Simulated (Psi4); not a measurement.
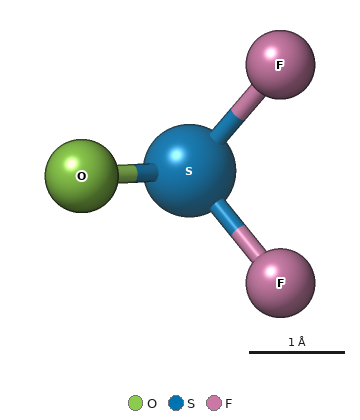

The input geometry (ball-and-stick view, seen on its broad side).

# Single-point calculation of SOF$_{2}$

SOF$_{2}$, computed with CCSD/def2-SVP, RHF (Psi4 1.11).

The geometry comes from this level: PBE0-D4/def2-TZVP.

**The input (job.inp)**
```
memory 1600 mb

molecule {
  0 1
  O      0.932400     0.066600    -1.017800
  S     -0.151300    -0.426200    -0.245700
  F     -1.124400     0.804200     0.000400
  F      0.343300    -0.444600     1.263100
  units angstrom
  symmetry c1
}

set basis def2-SVP
set scf_type pk
set num_frozen_docc 8

energy_value, wavefunction = energy("ccsd", return_wfn=True)
```

Command:
```bash
psi4 job.inp job.out -n 1
```

**The program's output**
```
Psi4 1.11 release

   => Loading Basis Set <=

    Name: DEF2-SVP
    Role: ORBITAL
    Keyword: BASIS

         ---------------------------------------------------------
                                   SCF
                              RHF Reference
                        1 Threads,   1525 MiB Core
         ---------------------------------------------------------

  ==> Geometry <==

    Molecular point group: c1
    Full point group: C1

    Geometry (in Angstrom), charge = 0, multiplicity = 1:

       Center              X                  Y                   Z               Mass
    ------------   -----------------  -----------------  -----------------  -----------------
         O            0.987811337382     0.133249103097    -1.016279829844    15.994914619570
         S           -0.095888662618    -0.359550896903    -0.244179829844    31.972071174400
         F           -1.068988662618     0.870849103097     0.001920170156    18.998403162730
         F            0.398711337382    -0.377950896903     1.264620170156    18.998403162730

  Running in c1 symmetry.

  Rotational constants: A =      0.28509  B =      0.27837  C =      0.16483 [cm^-1]
  Rotational constants: A =   8546.79326  B =   8345.33365  C =   4941.51750 [MHz]
  Nuclear repulsion =  193.929517133174812

  Charge       = 0
  Multiplicity = 1
  Electrons    = 42
  Nalpha       = 21
  Nbeta        = 21

  ==> Algorithm <==

  SCF Algorithm Type is PK.
  DIIS enabled.
  MOM disabled.
  Fractional occupation disabled.
  Guess Type is SAD.
  Energy threshold   = 1.00e-08
  Density threshold  = 1.00e-08
  Integral threshold = 1.00e-12

  ==> Primary Basis <==

  Basis Set: DEF2-SVP
    Blend: DEF2-SVP
    Number of shells: 26
    Number of basis functions: 60
    Number of Cartesian functions: 64
    Spherical Harmonics?: true
    Max angular momentum: 2

  ==> Integral Setup <==

  Using in-core PK algorithm.
   Calculation information:
      Number of atoms:                   4
      Number of AO shells:              26
      Number of primitives:             54
      Number of atomic orbitals:        64
      Number of basis functions:        60

      Integral cutoff                 1.00e-12
      Number of threads:                 1

  Performing in-core PK
  Using 3350730 doubles for integral storage.
  We computed 58423 shell quartets total.
  Whereas there are 61776 unique shell quartets.

  ==> DiskJK: Disk-Based J/K Matrices <==

    J tasked:                  Yes
    K tasked:                  Yes
    wK tasked:                  No
    Memory [MiB]:             1144
    Schwarz Cutoff:          1E-12

  Minimum eigenvalue in the overlap matrix is 1.3072272043E-02.
  Reciprocal condition number of the overlap matrix is 3.7477266534E-03.
    Using symmetric orthogonalization.

  ==> Pre-Iterations <==

  SCF Guess: Superposition of Atomic Densities via on-the-fly atomic UHF (no occupation information).

   -------------------------
    Irrep   Nso     Nmo
   -------------------------
     A         60      60
   -------------------------
    Total      60      60
   -------------------------

  ==> Iterations <==

                        Total Energy        Delta E     RMS |[F,P]|

   @RHF iter SAD:  -670.64261535933474   -6.70643e+02   0.00000e+00
   @RHF iter   1:  -670.68686160971026   -4.42463e-02   1.01009e-02 ADIIS/DIIS
   @RHF iter   2:  -670.76786542186755   -8.10038e-02   7.09565e-03 ADIIS/DIIS
   @RHF iter   3:  -670.83377945015013   -6.59140e-02   9.46315e-04 ADIIS/DIIS
   @RHF iter   4:  -670.83507007193111   -1.29062e-03   2.91304e-04 ADIIS/DIIS
   @RHF iter   5:  -670.83523195487498   -1.61883e-04   8.99146e-05 DIIS
   @RHF iter   6:  -670.83525031953320   -1.83647e-05   2.45567e-05 DIIS
   @RHF iter   7:  -670.83525403260114   -3.71307e-06   6.22345e-06 DIIS
   @RHF iter   8:  -670.83525426841152   -2.35810e-07   1.29434e-06 DIIS
   @RHF iter   9:  -670.83525427775919   -9.34767e-09   3.32435e-07 DIIS
   @RHF iter  10:  -670.83525427849804   -7.38851e-10   1.19886e-07 DIIS
   @RHF iter  11:  -670.83525427860673   -1.08685e-10   2.83071e-08 DIIS
   @RHF iter  12:  -670.83525427861173   -5.00222e-12   6.80276e-09 DIIS
  Energy and wave function converged.

  ==> Post-Iterations <==

    Orbital Energies [Eh]
    ---------------------

    Doubly Occupied:

       1A    -92.219480     2A    -26.355310     3A    -26.355241
       4A    -20.601282     5A     -9.228384     6A     -6.915604
       7A     -6.915309     8A     -6.911257     9A     -1.694623
      10A     -1.628813    11A     -1.447666    12A     -0.979488
      13A     -0.820254    14A     -0.797623    15A     -0.770479
      16A     -0.721883    17A     -0.705100    18A     -0.685351
      19A     -0.609085    20A     -0.559856    21A     -0.498924

    Virtual:

      22A      0.118737    23A      0.173413    24A      0.291309
      25A      0.452602    26A      0.744091    27A      0.746074
      28A      0.796935    29A      0.838344    30A      0.869983
      31A      0.919419    32A      1.060529    33A      1.077341
      34A      1.241768    35A      1.245982    36A      1.391240
      37A      1.407348    38A      1.432436    39A      1.464317
      40A      1.506852    41A      1.563588    42A      1.607103
      43A      1.648907    44A      1.926564    45A      2.160446
      46A      2.936254    47A      2.941314    48A      3.081001
      49A      3.103118    50A      3.370721    51A      3.382022
      52A      3.382311    53A      3.389482    54A      3.391299
      55A      3.486850    56A      3.532985    57A      3.546194
      58A      3.641916    59A      3.855106    60A      3.909112

    Final Occupation by Irrep:
              A
    DOCC [    21 ]
    NA   [    21 ]
    NB   [    21 ]

  @RHF Final Energy:  -670.83525427861173

   => Energetics <=

    Nuclear Repulsion Energy =            193.9295171331748122
    One-Electron Energy =               -1314.6875182245739779
    Two-Electron Energy =                 449.9227468127874090
    Total Energy =                       -670.8352542786117283

Computation Completed

Properties will be evaluated at   0.000000,   0.000000,   0.000000 [a0]

Properties computed using the SCF density matrix

 Multipole Moments:

 ------------------------------------------------------------------------------------
     Multipole            Electronic (a.u.)      Nuclear  (a.u.)        Total (a.u.)
 ------------------------------------------------------------------------------------

 L = 1.  Multiply by 2.5417464519 to convert [e a0] to [Debye]
 Dipole X            :         -1.2141796            0.6345250           -0.5796546
 Dipole Y            :         -0.2417479           -0.4738255           -0.7155735
 Dipole Z            :          1.1719436           -1.2061231           -0.0341795
 Magnitude           :                                                    0.9215276

 ------------------------------------------------------------------------------------

	total time  =          1 seconds =       0.02 minutes
 MINTS: Wrapper to libmints.

   Calculation information:
      Number of threads:                 1
      Number of atoms:                   4
      Number of AO shells:              26
      Number of SO shells:              26
      Number of primitives:             54
      Number of atomic orbitals:        64
      Number of basis functions:        60

      Number of irreps:                  1
      Integral cutoff                 1.00e-12
      Number of functions per irrep: [  60 ]

 OEINTS: Overlap, kinetic, potential, dipole, and quadrupole integrals
         stored in file 35.

      Computing two-electron integrals...done
      Computed 1591814 non-zero two-electron integrals.
        Stored in file 33.

	Wfn Parameters:
	--------------------
	Wavefunction         = CCSD
	Number of irreps     = 1
	Number of MOs        = 60
	Number of active MOs = 52
	AO-Basis             = NONE
	Semicanonical        = false
	Reference            = RHF
	Print Level          = 1

	IRREP	# MOs	# FZDC	# DOCC	# SOCC	# VIRT	# FZVR
	-----	-----	------	------	------	------	------
	 A	   60	    8	    13	    0	    39	    0
	Transforming integrals...
	IWL integrals will be deleted.
	(OO|OO)...
	Presorting SO-basis two-electron integrals.
	Sorting File: SO Ints (nn|nn) nbuckets = 1
	Constructing frozen core operators
	Starting first half-transformation.
	Sorting half-transformed integrals.
	First half integral transformation complete.
	Starting second half-transformation.
	Two-electron integral transformation complete.
	(OO|OV)...
	Starting second half-transformation.
	Two-electron integral transformation complete.
	(OO|VV)...
	Starting second half-transformation.
	Two-electron integral transformation complete.
	(OV|OO)...
	Starting first half-transformation.
	Sorting half-transformed integrals.
	First half integral transformation complete.
	Starting second half-transformation.
	Two-electron integral transformation complete.
	(OV|OV)...
	Starting second half-transformation.
	Two-electron integral transformation complete.
	(OV|VV)...
	Starting second half-transformation.
	Two-electron integral transformation complete.
	(VV|OO)...
	Starting first half-transformation.
	Sorting half-transformed integrals.
	First half integral transformation complete.
	Starting second half-transformation.
	Two-electron integral transformation complete.
	(VV|OV)...
	Starting second half-transformation.
	Two-electron integral transformation complete.
	(VV|VV)...
	Starting second half-transformation.
	Two-electron integral transformation complete.
	Frozen core energy     =   -720.23187172318671

	Size of irrep 0 of <ab|cd> integrals:      2.313 (MW) /     18.508 (MB)
	Total:                                     2.313 (MW) /     18.508 (MB)

	Size of irrep 0 of <ia|bc> integrals:      0.771 (MW) /      6.169 (MB)
	Total:                                     0.771 (MW) /      6.169 (MB)

	Size of irrep 0 of tijab amplitudes:       0.257 (MW) /      2.056 (MB)
	Total:                                     0.257 (MW) /      2.056 (MB)

	Nuclear Rep. energy          =    193.92951713317481
	SCF energy                   =   -670.83525427861173
	One-electron energy          =   -265.22750945889459
	Two-electron energy          =    120.69460977029478
	Reference energy             =   -670.83525427861173

	total time  =          1 seconds =       0.02 minutes
            **************************
            *                        *
            *        CCENERGY        *
            *                        *
            **************************

    Nuclear Rep. energy (wfn)     =  193.929517133174812
    SCF energy          (wfn)     = -670.835254278611728
    Reference energy    (file100) = -670.835254278611728

    Input parameters:
    -----------------
    Wave function   =     CCSD
    Reference wfn   =     RHF
    Brueckner       =     No
    Memory (Mbytes) =     1600.0
    Maxiter         =     50
    R_Convergence   =     1.0e-07
    E_Convergence   =     1.0e-06
    Restart         =     Yes
    DIIS            =     Yes
    AO Basis        =     NONE
    ABCD            =     NEW
    Cache Level     =     2
    Cache Type      =     LOW
    Print Level     =     1
    Num. of threads =     1
    # Amps to Print =     10
    Print MP2 Amps? =     No
    Analyze T2 Amps =     No
    Print Pair Ener =     No
    Local CC        =     No
    SCS-MP2         =     False
    SCSN-MP2        =     False
    SCS-CCSD        =     False

MP2 correlation energy -0.6999514248507704
                Solving CC Amplitude Equations
                ------------------------------
  Iter             Energy              RMS        T1Diag      D1Diag    New D1Diag    D2Diag
  ----     ---------------------    ---------   ----------  ----------  ----------   --------
     0        -0.699951424850770    0.000e+00    0.000000    0.000000    0.000000    0.143054
     1        -0.682888402245202    8.846e-02    0.013962    0.043945    0.043945    0.140132
     2        -0.700744706939229    3.386e-02    0.012861    0.040119    0.040119    0.150405
     3        -0.706043250601942    1.415e-02    0.015619    0.049601    0.049601    0.155528
     4        -0.705743588506479    3.651e-03    0.016256    0.051744    0.051744    0.156502
     5        -0.705749168616561    1.865e-03    0.016607    0.053035    0.053035    0.156838
     6        -0.705787723794476    5.232e-04    0.016711    0.053398    0.053398    0.156865
     7        -0.705774805295423    1.928e-04    0.016728    0.053445    0.053445    0.156829
     8        -0.705769653332368    5.445e-05    0.016730    0.053445    0.053445    0.156818
     9        -0.705771876293883    1.893e-05    0.016731    0.053443    0.053443    0.156817
    10        -0.705771139383624    7.928e-06    0.016731    0.053439    0.053439    0.156816
    11        -0.705771212367354    2.506e-06    0.016730    0.053437    0.053437    0.156816
    12        -0.705771144744734    1.152e-06    0.016730    0.053437    0.053437    0.156816
    13        -0.705771165521610    4.684e-07    0.016730    0.053437    0.053437    0.156816
    14        -0.705771164998052    1.758e-07    0.016730    0.053437    0.053437    0.156816
    15        -0.705771167855258    6.344e-08    0.016730    0.053437    0.053437    0.156816

    Iterations converged.

    Largest TIA Amplitudes:
             11   0        -0.0340369839
              4   0        -0.0322925002
             10   1        -0.0277930110
              6   1         0.0233901703
             12   1         0.0226589754
              9   0        -0.0212573052
             12   2        -0.0194082180
              6   2         0.0166725664
              5   1         0.0151172596
              5   2        -0.0145560218

    Largest TIjAb Amplitudes:
     11  11   0   0        -0.0513562107
     12  12   1   1        -0.0506388330
     12  12   0   0        -0.0391421890
     10  10   2   2        -0.0251979473
     11  11  13  13        -0.0250472558
      4   4   0   0        -0.0239592421
     11  12   0   1         0.0236046230
     12  11   1   0         0.0236046230
     12  12   9   9        -0.0217983334
     10  11   2   0         0.0214747218

    SCF energy       (wfn)                    = -670.835254278611728
    Reference energy (file100)                = -670.835254278611728

    Opposite-spin MP2 correlation energy      =   -0.505347494978743
    Same-spin MP2 correlation energy          =   -0.194603929872027
    Singles MP2 correlation energy            =   -0.000000000000000
    MP2 correlation energy                    =   -0.699951424850770
      * MP2 total energy                      = -671.535205703462452

    Opposite-spin CCSD correlation energy     =   -0.535460595596546
    Same-spin CCSD correlation energy         =   -0.170310572258712
    Singles CCSD correlation energy           =    0.000000000000000
    CCSD correlation energy                   =   -0.705771167855258
      * CCSD total energy                     = -671.541025446466961

    Psi4 run time: 0:00:06.56
```

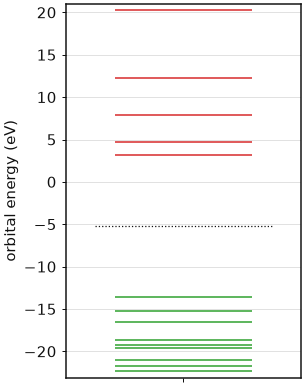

Orbital energies near the frontier (SCF reference); the dotted line parts filled from empty levels, and levels within 0.02 eV of each other stand side by side. Highest filled −13.58 eV, lowest empty 3.23 eV, 16.81 eV apart.

**Summary**

| quantity | value |
| --- | --- |
| outcome | converged |
| total energy | −671.541025 hartree |
| SCF energy | −670.835254 hartree |
| MP2 energy | −671.535206 hartree |
| CCSD energy | −671.541025 hartree |
| correlation energy | −0.705771 hartree |
| basis functions | 60 |
| T1 diagnostic | 0.017 |
| HOMO of the SCF reference | −13.58 eV |
| LUMO of the SCF reference | 3.23 eV |
| hardware | 1 thread of Intel Xeon (Sapphire Rapids), 16 GiB of memory available, shared host |
| wall time | 7.8 s |
| peak memory | 0.25 GiB |
